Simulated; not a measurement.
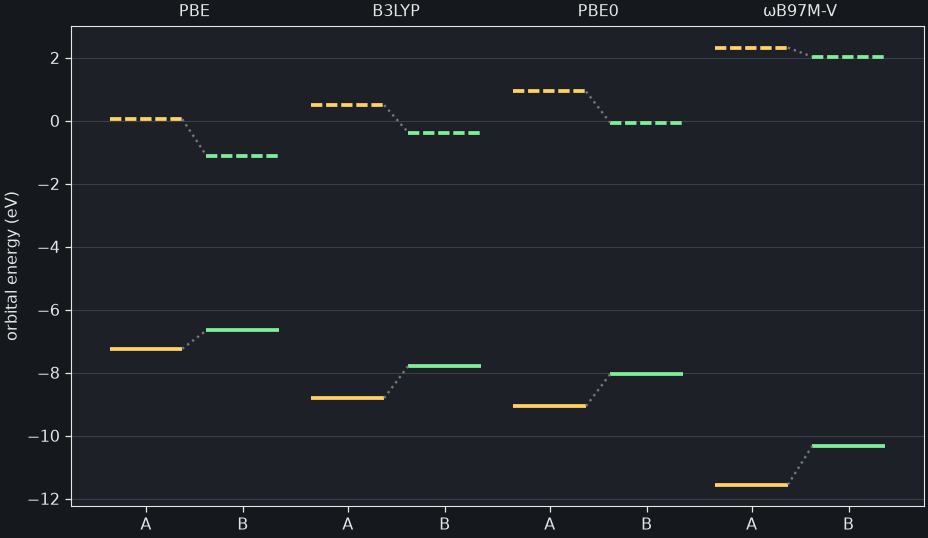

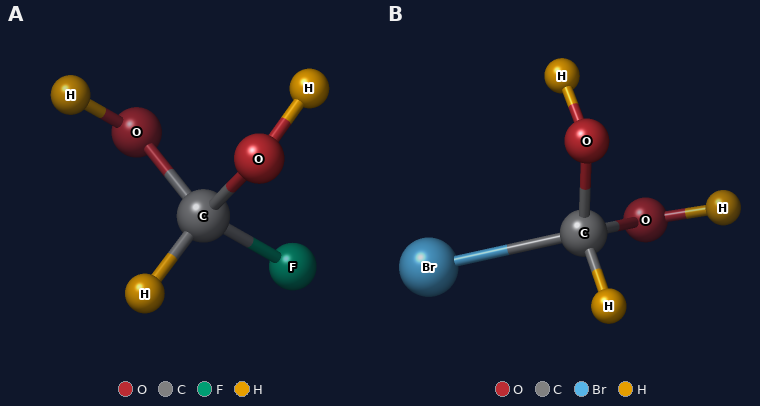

One change: A, CH₃FO₂ (SMILES OC(O)F), becomes B, CH₃BrO₂ (SMILES OC(O)Br). F on C is replaced by Br. HOMO (solid) and LUMO (dashed) computed in def2-TZVPP at PBE0-D4/def2-TZVP geometries, both minima by their frequencies, gas phase. Empty levels above zero depend strongly on the basis.

Q: What does the change do to HOMO and LUMO?

A: PBE: the HOMO rises by 0.59 eV, the LUMO falls by 1.16 eV, and the separation goes from 7.30 to 5.55 eV. B3LYP: the HOMO rises by 1.03 eV, the LUMO falls by 0.88 eV, and the separation goes from 9.31 to 7.40 eV. PBE0: the HOMO rises by 1.02 eV, the LUMO falls by 0.99 eV, and the separation goes from 9.99 to 7.98 eV. ωB97M-V: the HOMO rises by 1.23 eV, the LUMO falls by 0.29 eV, and the separation goes from 13.88 to 12.36 eV.

Q: Do the functionals agree on the effect?

A: They agree on the direction for both levels; the HOMO shift lies between 0.59 and 1.23 eV and the LUMO shift between −1.16 and −0.29 eV, while the separations themselves differ by up to 6.8 eV between functionals.
